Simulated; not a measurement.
# SnSe: from a guess to a relaxed structure, part 3 of 4

The task: take a trial cell of SnSe to zero force and stress, then test the end with a random kick.

DFT PBE, scalar-relativistic, plane waves, PAW.

## Step 6: Random kick, then relaxation

Atoms are moved at random (σ = 0.05 Å a coordinate) and the cell is strained at random (σ = 1.5 % a component).

The input, input.yaml:

```yaml
crystal:
  lattice:
    - [4.3782690454, -0.072540888, -0.0157634208]
    - [2.2142088626, -2.2184478315, 3.0332886465]
    - [2.3091419589, -6.6086572854, -3.0672529604]
  atoms:
    - { symbol: Sn, position: [0.8879270753, 0.372053606, 0.8777109784] }
    - { symbol: Sn, position: [0.3561290843, 0.9196111564, 0.3627909286] }
    - { symbol: Se, position: [0.6182511482, 0.09422116, 0.6295593169] }
    - { symbol: Se, position: [0.1376926922, 0.6141140777, 0.129938776] }
basis:
  ecutwfc: 420
kpoints:
  mp_grid: { grid: [4, 4, 4] }
hamiltonian:
  xc: pbe
scf:
  occupations: { method: gaussian, width: 0.1 }
  lower_state_search: "off"
output:
  forces: true
  stress: true
  eigenvalues: true
relax:
  adjacent_minimum: "off"
  f_tol: 0.025
  max_steps: 60
  cell: { stress_tol: 0.25 }
```

Command:

```
dft run input.yaml --threads 1 --pin off --max-ram 2560MiB --backend cpu --events-out ev --progress --plain --runs-dir out
```

What it wrote:

```text
Warning: RAYON_NUM_THREADS=1 ignored (pool sized by the plan → 1); use --threads N
Engine: dft, aarch64-unknown-linux-gnu
Pseudopotentials: kind: paw
Pseudopotential: Sn, paw, valence charge 14, recommended cutoff 420 eV (normal), Sn.paw
Pseudopotential: Se, paw, valence charge 16, recommended cutoff 420 eV (normal), Se.paw
Functional definition: PBE
  parameter kappa = 0.804
  parameter beta = 0.06672455060314922
  exchange = pbe_x(kappa = kappa, mu = beta*pi^2/3)
  correlation = pbe_c(beta = beta)
Crystal: 4 atoms, lattice volume = 116.708 Å³
Basis set: ecut = 420 eV, 2287 PW (Γ), exchange–correlation on 60×60×108 points (8 copies of the dense FFT grid, shifted against one another)
Bands: 36, of which v1, the nominal top of the filled ones, is band 30 counted from 1 (29 counted from 0)
Symmetry: 1 space group operations
Space group: P1 (ITA 1), of the structure as read, at distance tolerance 4.9e-5 Å
k-points: 36 of 64 (time reversal used)
Non-local potential: Sn, projectors of the file, l = 0: 2, l = 1: 2, l = 2: 2, l = 3: 2
Non-local potential: Se, projectors of the file, l = 0: 2, l = 1: 2, l = 2: 3, l = 3: 1
PAW form: soft (Blöchl's): semilocal exchange-correlation on the pseudo side does not see the compensation charge
PAW one-centre angular grid: Sn, 590 points (default); XC on 64 Gauss nodes
PAW one-centre angular grid: Se, 590 points (default); XC on 64 Gauss nodes
Initial density: superposition of atomic densities (neutral atoms: chi_scale 0, normalization atom), corrected by the library's trained network
Initial wavefunctions: pseudopotential atomic-orbital guess
Functional: x = pbe(κ = 0.804, μ = 0.2195149727645171), c = pbe(β = 0.06672455060314922)
SCF iter   1: F=—  HF=-22988.275898 eV  |F-HF|=—  |Δ(HF+E_count)|=         —  Δρ=1.31e-3  dr2=2.95e-3  ethr=1.77e-3  ⟨swp⟩=7.9  Hψ=5413  notcnv=0
preconditioner: auto → Resta (q_TF=auto, 2.442 Å⁻¹)  ε∞=2.8  [insulator: Δε(μ)=0.387 eV  Ē_g=16.430 eV  σ=0.100 eV  W_gap=0.99  n_scr=28 (ndim 8)  ℏωp=21.7 eV  f_vac=0.023  D(μ)=0.02/eV (n_scr^D=0)  ε∞_Penn≈2.8]
SCF iter   2: F=—  HF=-22988.274205 eV  |F-HF|=—  |Δ(HF+E_count)|=   1.69e-3  Δρ=5.49e-4  dr2=5.38e-4  ethr=4.91e-6  ⟨swp⟩=2.0  Hψ=2330  notcnv=0
SCF iter   3: F=—  HF=-22988.274197 eV  |F-HF|=—  |Δ(HF+E_count)|=   8.30e-6  Δρ=2.63e-4  dr2=9.57e-5  ethr=8.97e-7  ⟨swp⟩=2.0  Hψ=2310  notcnv=0
SCF iter   4: F=—  HF=-22988.274224 eV  |F-HF|=—  |Δ(HF+E_count)|=   2.74e-5  Δρ=1.05e-4  dr2=1.51e-5  ethr=1.59e-7  ⟨swp⟩=2.0  Hψ=2322  notcnv=0
SCF iter   5: F=—  HF=-22988.274229 eV  |F-HF|=—  |Δ(HF+E_count)|=   4.26e-6  Δρ=4.12e-5  dr2=5.30e-6  ethr=2.52e-8  ⟨swp⟩=2.0  Hψ=1965  notcnv=0
SCF iter   6: F=—  HF=-22988.274229 eV  |F-HF|=—  |Δ(HF+E_count)|=   4.86e-9  Δρ=1.37e-5  dr2=2.20e-7  ethr=8.83e-9  ⟨swp⟩=2.0  Hψ=2323  notcnv=0
SCF iter   7: F=-22988.274229 eV  HF=-22988.274229 eV  |F-HF|=2.52e-9  |Δ(HF+E_count)|=   2.45e-7  Δρ=4.33e-6  dr2=2.35e-8  ethr=1.67e-10  ⟨swp⟩=8.9  Hψ=5703  notcnv=0
SCF 1 converged in 7 iterations: F = -22988.274229 eV  dr2 = 2.35e-8
relax step   1: F+E_penalty+E_count = -22988.27422895 eV  Δ(F+E_penalty+E_count) = +0.000e0 eV  max|allowed force component| = 3.732e-1 eV/Å  Δτ_max = 0.0000 Å  P = -1.910 GPa  Ω = 116.708 Å³  (7 SCF iters, dr2 threshold 1.00e-7 eV, accepted)
Crystal: 4 atoms, lattice volume = 109.357 Å³
Basis set: ecut = 420 eV, 2135 PW (Γ), exchange–correlation on 60×60×108 points (8 copies of the dense FFT grid, shifted against one another)
Initial density: handed on by an earlier stage of this run
Initial wavefunctions: those handed on with the density
iter 1 solved again at ethr=6.98e-5 eV; its pass at ethr=3.10e-3 eV (dr2=4.19e-2 eV) is discarded
SCF iter   1: F=—  HF=-22988.378208 eV  |F-HF|=—  |Δ(HF+E_count)|=         —  Δρ=5.91e-3  dr2=4.18e-2  ethr=6.98e-5  ⟨swp⟩=2.0  Hψ=6737  notcnv=0
preconditioner: auto → Resta (q_TF=auto, 2.469 Å⁻¹)  ε∞=2.8  [insulator: Δε(μ)=0.604 eV  Ē_g=16.691 eV  σ=0.100 eV  W_gap=1.00  n_scr=28 (ndim 8)  ℏωp=22.5 eV  f_vac=0.010  D(μ)=0.00/eV (n_scr^D=0)  ε∞_Penn≈2.8]
SCF iter   2: F=—  HF=-22988.366109 eV  |F-HF|=—  |Δ(HF+E_count)|=   1.21e-2  Δρ=2.58e-3  dr2=6.57e-3  ethr=6.96e-5  ⟨swp⟩=3.0  Hψ=2453  notcnv=0
SCF iter   3: F=—  HF=-22988.364540 eV  |F-HF|=—  |Δ(HF+E_count)|=   1.57e-3  Δρ=7.15e-4  dr2=7.95e-4  ethr=1.09e-5  ⟨swp⟩=2.0  Hψ=2391  notcnv=0
SCF iter   4: F=—  HF=-22988.364488 eV  |F-HF|=—  |Δ(HF+E_count)|=   5.20e-5  Δρ=2.87e-4  dr2=1.22e-4  ethr=1.33e-6  ⟨swp⟩=2.0  Hψ=2376  notcnv=0
SCF iter   5: F=—  HF=-22988.364514 eV  |F-HF|=—  |Δ(HF+E_count)|=   2.59e-5  Δρ=9.39e-5  dr2=1.74e-5  ethr=2.03e-7  ⟨swp⟩=3.0  Hψ=2376  notcnv=0
SCF iter   6: F=—  HF=-22988.364515 eV  |F-HF|=—  |Δ(HF+E_count)|=   1.29e-6  Δρ=4.23e-5  dr2=2.62e-6  ethr=2.89e-8  ⟨swp⟩=2.0  Hψ=2196  notcnv=0
SCF iter   7: F=-22988.364517 eV  HF=-22988.364517 eV  |F-HF|=2.44e-7  |Δ(HF+E_count)|=   1.51e-6  Δρ=1.40e-5  dr2=2.62e-7  ethr=6.67e-10  ⟨swp⟩=7.0  Hψ=6209  notcnv=0
SCF 2 converged in 7 iterations: F = -22988.364517 eV  dr2 = 2.62e-7
relax step   2: F+E_penalty+E_count = -22988.36451703 eV  Δ(F+E_penalty+E_count) = -9.029e-2 eV  max|allowed force component| = 3.948e-1 eV/Å  Δτ_max = 0.1229 Å  P = +0.739 GPa  Ω = 109.357 Å³  energy of the carried Pulay correction = +9.608e-4 eV  (7 SCF iters, dr2 threshold 4.00e-7 eV, accepted)
Crystal: 4 atoms, lattice volume = 110.612 Å³
Basis set: ecut = 420 eV, 2143 PW (Γ), exchange–correlation on 60×60×108 points (8 copies of the dense FFT grid, shifted against one another)
iter 1 solved again at ethr=8.54e-6 eV; its pass at ethr=3.10e-3 eV (dr2=5.12e-3 eV) is discarded
SCF iter   1: F=—  HF=-22988.391522 eV  |F-HF|=—  |Δ(HF+E_count)|=         —  Δρ=2.00e-3  dr2=5.07e-3  ethr=8.54e-6  ⟨swp⟩=2.0  Hψ=6722  notcnv=0
preconditioner: auto → Resta (q_TF=auto, 2.464 Å⁻¹)  ε∞=2.8  [insulator: Δε(μ)=0.547 eV  Ē_g=16.601 eV  σ=0.100 eV  W_gap=1.00  n_scr=28 (ndim 8)  ℏωp=22.3 eV  f_vac=0.015  D(μ)=0.00/eV (n_scr^D=0)  ε∞_Penn≈2.8]
SCF iter   2: F=—  HF=-22988.390079 eV  |F-HF|=—  |Δ(HF+E_count)|=   1.44e-3  Δρ=8.88e-4  dr2=7.98e-4  ethr=8.45e-6  ⟨swp⟩=2.5  Hψ=1932  notcnv=0
SCF iter   3: F=—  HF=-22988.389948 eV  |F-HF|=—  |Δ(HF+E_count)|=   1.31e-4  Δρ=2.41e-4  dr2=1.22e-4  ethr=1.33e-6  ⟨swp⟩=2.0  Hψ=2085  notcnv=0
SCF iter   4: F=—  HF=-22988.389963 eV  |F-HF|=—  |Δ(HF+E_count)|=   1.43e-5  Δρ=1.13e-4  dr2=2.56e-5  ethr=2.04e-7  ⟨swp⟩=2.0  Hψ=2196  notcnv=0
SCF iter   5: F=—  HF=-22988.389964 eV  |F-HF|=—  |Δ(HF+E_count)|=   1.00e-6  Δρ=3.82e-5  dr2=1.53e-6  ethr=4.26e-8  ⟨swp⟩=2.0  Hψ=2372  notcnv=0
SCF iter   6: F=-22988.389965 eV  HF=-22988.389965 eV  |F-HF|=2.54e-8  |Δ(HF+E_count)|=   1.05e-6  Δρ=1.35e-5  dr2=2.82e-7  ethr=6.67e-10  ⟨swp⟩=7.0  Hψ=6130  notcnv=0
SCF 3 converged in 6 iterations: F = -22988.389965 eV  dr2 = 2.82e-7
relax step   3: F+E_penalty+E_count = -22988.38996473 eV  Δ(F+E_penalty+E_count) = -2.545e-2 eV  max|allowed force component| = 5.366e-2 eV/Å  Δτ_max = 0.0582 Å  P = +0.097 GPa  Ω = 110.612 Å³  energy of the carried Pulay correction = +7.924e-4 eV  (6 SCF iters, dr2 threshold 4.00e-7 eV, accepted)
[... 10 lines left out ...]
relax step   4: F+E_penalty+E_count = -22988.39240846 eV  Δ(F+E_penalty+E_count) = -2.444e-3 eV  max|allowed force component| = 2.748e-2 eV/Å  Δτ_max = 0.0979 Å  P = -0.165 GPa  Ω = 110.466 Å³  energy of the carried Pulay correction = +8.118e-4 eV  (6 SCF iters, dr2 threshold 1.80e-7 eV, accepted)
[... 11 lines left out ...]
relax step   5: F+E_penalty+E_count = -22988.39941862 eV  Δ(F+E_penalty+E_count) = -7.010e-3 eV  max|allowed force component| = 9.843e-3 eV/Å  Δτ_max = 0.0601 Å  P = -0.057 GPa  Ω = 111.311 Å³  energy of the carried Pulay correction = +6.994e-4 eV  (6 SCF iters, dr2 threshold 3.83e-7 eV, accepted)
[... 14 lines left out ...]
relax step   6: F+E_penalty+E_count = -22988.38052076 eV  Δ(F+E_penalty+E_count) = +1.890e-2 eV  max|allowed force component| = 1.731e-1 eV/Å  Δτ_max = 0.0810 Å  P = +0.514 GPa  Ω = 112.770 Å³  energy of the carried Pulay correction = +5.070e-4 eV  (9 SCF iters, rejected (line search))
[... 14 lines left out ...]
relax step   7: F+E_penalty+E_count = -22988.39911035 eV  Δ(F+E_penalty+E_count) = +3.083e-4 eV  max|allowed force component| = 2.998e-2 eV/Å  Δτ_max = 0.0273 Å  P = +0.159 GPa  Ω = 111.287 Å³  energy of the carried Pulay correction = +7.025e-4 eV  (9 SCF iters, rejected (line search))
[... 13 lines left out ...]
relax step   8: F+E_penalty+E_count = -22988.40007008 eV  Δ(F+E_penalty+E_count) = -6.515e-4 eV  max|allowed force component| = 1.144e-2 eV/Å  Δτ_max = 0.0049 Å  P = -0.050 GPa  Ω = 111.424 Å³  energy of the carried Pulay correction = +6.844e-4 eV  (8 SCF iters, accepted)
Basis set: ecut = 420 eV, 2147 PW (Γ), exchange–correlation on 60×60×100 points (8 copies of the dense FFT grid, shifted against one another)
Initial wavefunctions: pseudopotential atomic-orbital guess (no wavefunctions were taken with the density)
iter 1 solved again at ethr=1.42e-7 eV; its pass at ethr=3.10e-3 eV (dr2=8.55e-5 eV) is discarded
SCF iter   1: F=—  HF=-22988.399411 eV  |F-HF|=—  |Δ(HF+E_count)|=         —  Δρ=4.18e-5  dr2=2.75e-7  ethr=1.42e-7  ⟨swp⟩=3.1  Hψ=8929  notcnv=0
preconditioner: auto → Resta (q_TF=auto, 2.461 Å⁻¹)  ε∞=2.8  [insulator: Δε(μ)=0.469 eV  Ē_g=16.584 eV  σ=0.100 eV  W_gap=1.00  n_scr=28 (ndim 8)  ℏωp=22.2 eV  f_vac=0.015  D(μ)=0.00/eV (n_scr^D=0)  ε∞_Penn≈2.8]
SCF iter   2: F=—  HF=-22988.399400 eV  |F-HF|=—  |Δ(HF+E_count)|=   1.06e-5  Δρ=2.14e-5  dr2=8.20e-8  ethr=4.59e-10  ⟨swp⟩=2.0  Hψ=2376  notcnv=0
SCF iter   3: F=—  HF=-22988.399401 eV  |F-HF|=—  |Δ(HF+E_count)|=   2.48e-7  Δρ=5.86e-6  dr2=8.49e-9  ethr=1.37e-10  ⟨swp⟩=2.1  Hψ=1972  notcnv=0
SCF iter   4: F=-22988.399401 eV  HF=-22988.399401 eV  |F-HF|=4.33e-10  |Δ(HF+E_count)|=   1.89e-8  Δρ=5.92e-7  dr2=3.90e-10  ethr=1.67e-12  ⟨swp⟩=4.4  Hψ=6482  notcnv=0
SCF 9 converged in 4 iterations: F = -22988.399401 eV  dr2 = 3.90e-10
relax step   9: F+E_penalty+E_count = -22988.39940057 eV  Δ(F+E_penalty+E_count) = +6.695e-4 eV  max|allowed force component| = 1.137e-2 eV/Å  Δτ_max = 0.0000 Å  P = -0.050 GPa  Ω = 111.424 Å³  stress off target by 1.02e-1 GPa  SCF on the basis re-selected at this cell (its energy is not comparable with the rows above)  (4 SCF iters)
basis re-selected at this cell: Δ(F+E_penalty+E_count) = +6.695e-4 eV, ΔP = +0.000 GPa vs the last step (what re-selecting the basis moved, of the pressure what is left beyond the Pulay correction that the steps carried, after the strain that the cell walked since its last selection, with what the two solves' SCF thresholds leave and, on support functions, any second-order correction that the steps lacked; it is no measure of the basis error at this ecutwfc). The dense FFT grid was sized anew with the basis: this SCF ran on 30×30×50 points, the steps before it on 30×30×54, so part of this shift can come from that change (see relax.cell in the input reference). This SCF's stress stands 1.02e-1 GPa from its target on what of the cell is left free (relax.cell.stress_tol is 2.50e-1 GPa) and its largest allowed force component is 1.14e-2 eV/Å (relax.f_tol is 2.50e-2 eV/Å): within both
SCF converged after 4 iterations
Free energy (F): -22988.399401 eV
Harris-Foulkes:  -22988.399401 eV  (|F-HF|=4.33e-10)
Internal energy: -22988.399387 eV  (E = F + TS)
E sigma→0 (E₀):  -22988.399394 eV
Entropy (-TS):   -0.000014 eV (-0.003 meV/atom)
Fermi energy:    9.010081 eV
--- Per-component energies (eV) ---
  E_band       = -970.909297
  E_kinetic    = 605.291506
  E_local      = -6737.713801  (includes V_loc(G=0)·N_el)
  E_nonlocal   = -1256.867205
  E_hartree    = 3534.638214
  E_xc         = -974.495892
  E_vxc        = -388.804825  (∫ρ·V_xc dr)
  E_paw        = -12088.629113  (= ΣΔE_a)
  E_vpaw       = -262.091540  (= ΣTr[D̂ρ^β])
  E_aug_tail   = -0.001140  (compensation charges beyond the density's cutoff)
  E_ewald      = -6070.621957
  E_smearing   = -0.000014  (= −TS)
  E_closure    = -0.000000  (closes the sum)
  Σ components = -22988.399401   (vs F -22988.399401, Δ=0.00e0)
--- Forces (eV/Å), atoms counted from 1 ---
  atom   1  Sn    -0.00274785     0.00778051     0.00514829
  atom   2  Sn    -0.00209533     0.01040576     0.00817761
  atom   3  Se     0.00360392    -0.00681858    -0.00525479
  atom   4  Se     0.00123944    -0.01136832    -0.00807148
  max |Σ_I F_I| component: 6.22e-7 eV/Å
--- Stress (GPa, compression-positive) ---
       -0.087852       0.007992      -0.010460
        0.007992      -0.028198       0.058544
       -0.010460       0.058544      -0.033832
  P = ⅓ Tr σ = -0.0500 GPa (-0.500 kbar)
--- Band table (eV; the first three rows and the last of 36) ---
  k-point 0: bands = ["-38.9256", "-38.9255", "-38.9248", "-38.9247", "-38.9223", "-38.9221", "-38.9215", "-38.9214", "-38.9202", "-38.9195", "-12.8344", "-12.8343", "-12.8288", "-12.8287", "-12.8200", "-12.8198", "-12.8191", "-12.8168", "-12.8101", "-12.8100", "-5.0319", "-4.1939", "0.8910", "3.6578", "6.5840", "6.5889", "6.6282", "6.7937", "6.8033", "8.5265", "9.5684", "10.1221", "10.1368", "12.6603", "12.9139", "12.9297"]
  k-point 1: bands = ["-38.9256", "-38.9255", "-38.9248", "-38.9247", "-38.9223", "-38.9221", "-38.9215", "-38.9214", "-38.9202", "-38.9195", "-12.8335", "-12.8334", "-12.8293", "-12.8293", "-12.8189", "-12.8187", "-12.8187", "-12.8171", "-12.8116", "-12.8116", "-4.9317", "-4.3466", "1.2433", "3.1253", "6.6023", "6.6061", "6.7471", "6.7542", "7.0461", "8.2736", "9.9689", "10.4247", "10.4372", "11.9852", "12.2857", "12.2955"]
  k-point 2: bands = ["-38.9256", "-38.9255", "-38.9248", "-38.9247", "-38.9223", "-38.9221", "-38.9215", "-38.9214", "-38.9202", "-38.9195", "-12.8315", "-12.8315", "-12.8310", "-12.8309", "-12.8182", "-12.8177", "-12.8156", "-12.8156", "-12.8151", "-12.8150", "-4.6651", "-4.6632", "2.1153", "2.1167", "6.6602", "6.6625", "6.6640", "6.6652", "7.7386", "7.7406", "10.8643", "10.8664", "11.2310", "11.2321", "11.2401", "11.2412"]
  k-point 35: bands = ["-38.9255", "-38.9254", "-38.9247", "-38.9246", "-38.9223", "-38.9221", "-38.9215", "-38.9214", "-38.9202", "-38.9195", "-12.8417", "-12.8412", "-12.8229", "-12.8223", "-12.8214", "-12.8209", "-12.8136", "-12.8130", "-12.8091", "-12.8086", "-4.0295", "-4.0280", "1.4843", "1.4854", "4.8523", "4.8533", "5.7886", "5.7914", "6.6767", "6.6775", "11.3358", "11.3363", "12.0716", "12.0744", "12.9408", "12.9420"]
--- Relaxed structure (8 steps of the walk, 6 accepted, 1 SCFs on fresh bases) ---
  F+E_penalty+E_count = -22988.39940057 eV   max|allowed force component| = 1.137e-2 eV/Å   (the final SCF, on the basis selected at the relaxed cell)
  cell:  # Å, volume = 111.4235 Å³
    - [4.272875607088105, 0.0010726925063777222, 0.0023962041342934885]
    - [2.1374835371168257, -2.1380287220025362, 3.0224913644266853]
    - [2.1321198748003867, -6.466171485507962, -3.0565229646011236]
  atoms:
    - { symbol: Sn, position: [0.8810808981001937, 0.3796849368779361, 0.8599693256853101] }
    - { symbol: Sn, position: [0.3811592096604347, 0.8795210429685815, 0.3600167631264817] }
    - { symbol: Se, position: [0.618774269120169, 0.120411184358719, 0.640068047732904] }
    - { symbol: Se, position: [0.11898562311920191, 0.6203828358947634, 0.13994586335530418] }
```

Run time: 2.3 min. Hardware: 1 thread of Arm Neoverse V1, shared host; peak memory 0.41 GiB.

Step by step:

| step | E - E(step 1) (eV/cell) | largest force component (eV/Å) | pressure (GPa) | volume (Å³) |
| --- | --- | --- | --- | --- |
| 1 | 0.0000 | 0.3732 | -1.91 | 116.71 |
| 2 | -0.0903 | 0.3948 | 0.74 | 109.36 |
| 3 | -0.1157 | 0.0537 | 0.10 | 110.61 |
| 4 | -0.1182 | 0.0275 | -0.17 | 110.47 |
| 5 | -0.1252 | 0.0098 | -0.06 | 111.31 |
| 6 | -0.1063 | 0.1731 | 0.51 | 112.77 |
| 7 | -0.1249 | 0.0300 | 0.16 | 111.29 |
| 8 | -0.1258 | 0.0114 | -0.05 | 111.42 |
| 9 | -0.1252 | 0.0114 | -0.05 | 111.42 |

Step 1 is the start. Step 9 repeats the geometry before it on a plane-wave basis chosen anew for that cell, so its energy need not be comparable with the rows above. Steps 6, 7 were tried and not accepted.

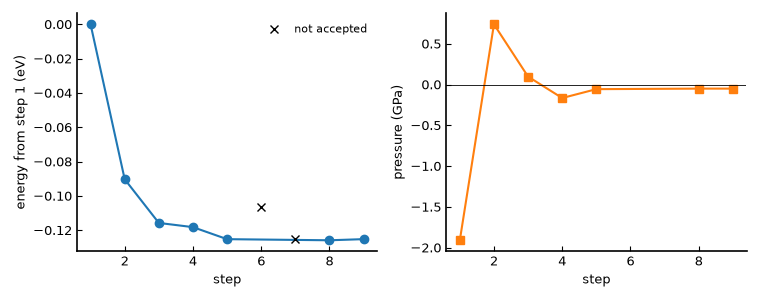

Energy and pressure along the relaxation.

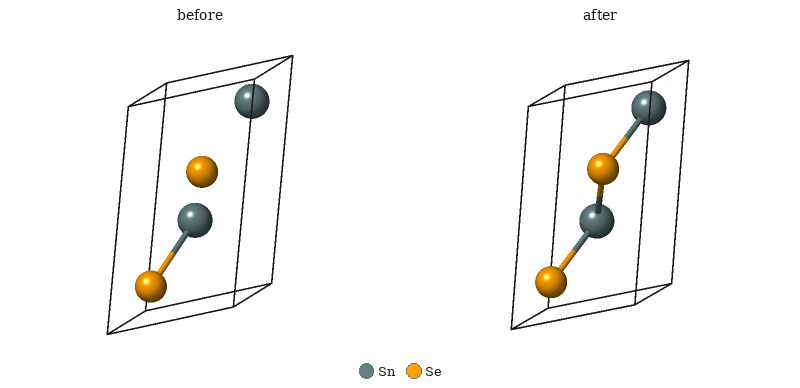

Before and after, at one scale.

|  | before | after | change |
| --- | --- | --- | --- |
| a (Å) | 4.379 | 4.273 | -2.4 % |
| b (Å) | 4.362 | 4.275 | -2.0 % |
| c (Å) | 7.643 | 7.463 | -2.4 % |
| α (°) | 71.70 | 73.35 | +2.3 % |
| β (°) | 71.47 | 73.43 | +2.7 % |
| γ (°) | 59.10 | 59.98 | +1.5 % |
| volume (Å³/atom) | 29.18 | 27.86 | -4.5 % |
| shortest distance (Å) | 2.825 | 2.907 | +2.9 % |
| space group (0.01 Å) | P1 | Cm | changed |

Change from the reference: -2.7 meV/atom, -0.5 % in volume. At a tolerance of 0.1 Å, which suits this loose relaxation, its space group is R3m. The end is relaxed again on a finer mesh, to see whether the gain is real.

## Step 7: The kicked end on a coarse mesh

The end of the kicked run is made exact in the group found at a tolerance of 0.05 Å and reduced to its primitive cell.

The input, input.yaml:

```yaml
crystal:
  lattice:
    - [2.1369641834, 1.2337768465, 3.522413802]
    - [-2.1369641834, 1.2337768465, 3.522413802]
    - [0.0, -2.467553693, 3.522413802]
  atoms:
    - { symbol: Sn, position: [0.7411130983, 0.7411130983, 0.7411130983] }
    - { symbol: Se, position: [0.2611223724, 0.2611223724, 0.2611223724] }
basis:
  ecutwfc: 420
kpoints:
  mp_grid: { grid: [6, 6, 6] }
hamiltonian:
  xc: pbe
scf:
  occupations: { method: gaussian, width: 0.1 }
  lower_state_search: "off"
output:
  forces: true
  stress: true
  eigenvalues: true
```

Command:

```
dft run input.yaml --threads 1 --pin off --max-ram 2560MiB --backend cpu --events-out ev --progress --plain --runs-dir out
```

What it wrote, cut to the lines that bear on the results:

```text
[...]
SCF converged after 6 iterations
Free energy (F): -11494.177129 eV
[...]
E sigma→0 (E₀):  -11494.177127 eV
Entropy (-TS):   -0.000004 eV (-0.002 meV/atom)
Fermi energy:    9.018380 eV
[...]
--- Forces (eV/Å), atoms counted from 1 ---
  atom   1  Sn     0.00000000     0.00000000     0.06158496
  atom   2  Se    -0.00000000     0.00000000    -0.06152887
[...]
--- Stress (GPa, compression-positive) ---
        0.157820       0.000000       0.000000
        0.000000       0.157820       0.000000
        0.000000       0.000000       0.366785
  P = ⅓ Tr σ = 0.2275 GPa (2.275 kbar)
--- Band table (eV; the first three rows and the last of 32) ---
  k-point 0: bands = ["-38.9051", "-38.9051", "-38.9007", "-38.9007", "-38.8984", "-12.8146", "-12.8146", "-12.8128", "-12.8115", "-12.8115", "-5.0209", "3.6646", "6.5921", "6.5921", "6.6428", "12.6541", "12.9256", "12.9256", "14.8048"]
[...]
```

Wall time 3.1 s (1 thread of Arm Neoverse V1, shared host); peak memory 0.33 GiB.

The probe gives pressure 0.2 GPa, largest force 0.06 eV/Å, gap on this mesh 0.49 eV. The relaxation goes to the converged mesh at once.

(Continued in part 4 of 4.)
